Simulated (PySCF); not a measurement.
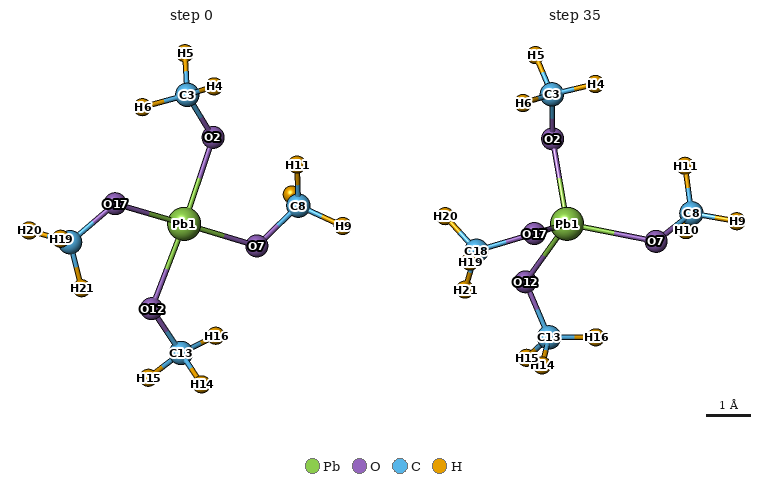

The structure of C₄H₁₂O₄Pb before (left) and after (right) a relaxation, at one scale.

The picture is a ball-and-stick view, seen at a tilt.

The start is a saddle point found before, displaced along its imaginary mode.

The calculation used RKS PBE0, Pb def2-SVP with ECP60, O def2-SVP, C def2-SVP, H def2-SVP; non-relativistic Hamiltonian with scalar-relativistic core potentials; density fitting in PySCF. Settings: symmetry kept (S4).

What changed between the two?

Answer. The run was cut off at its time limit before the relaxation converged, so the last structure is only a point on the way. The largest moves after the best rigid fit, 1.26 Å, are those of O2, O7, O12 and O17. Largest moves by element: O 1.26 Å, H 1.15 Å, C 0.75 Å, Pb 0.01 Å. Near-neighbour distances that change, for instance: C13–H14 1.134 → 1.108 Å, C13–H16 1.122 → 1.106 Å, Pb1–O12 2.110 → 2.098 Å. Among the angles between lasting bonds that change: O2–Pb1–O12 175.7° → 109.2°, O2–Pb1–O7 90.1° → 109.9°, Pb1–O17–C18 123.7° → 118.2°. Groups turn about O2–C3 by about 30°, O12–C13 by about 30°, O7–C8 by about 30°. After 35 geometry steps the energy has fallen by 19.5 kcal/mol. Largest force component: 0.78 eV/Å at the start, 0.028 eV/Å at the end. The forces were under the threshold at step 29, but the run went on from there.

Time and hardware: a run of the PySCF calculation behind this (21 atoms in its input) was stopped at its time limit after 11 min of wall time on 4 threads of Arm Neoverse V2. The host was shared with other jobs.
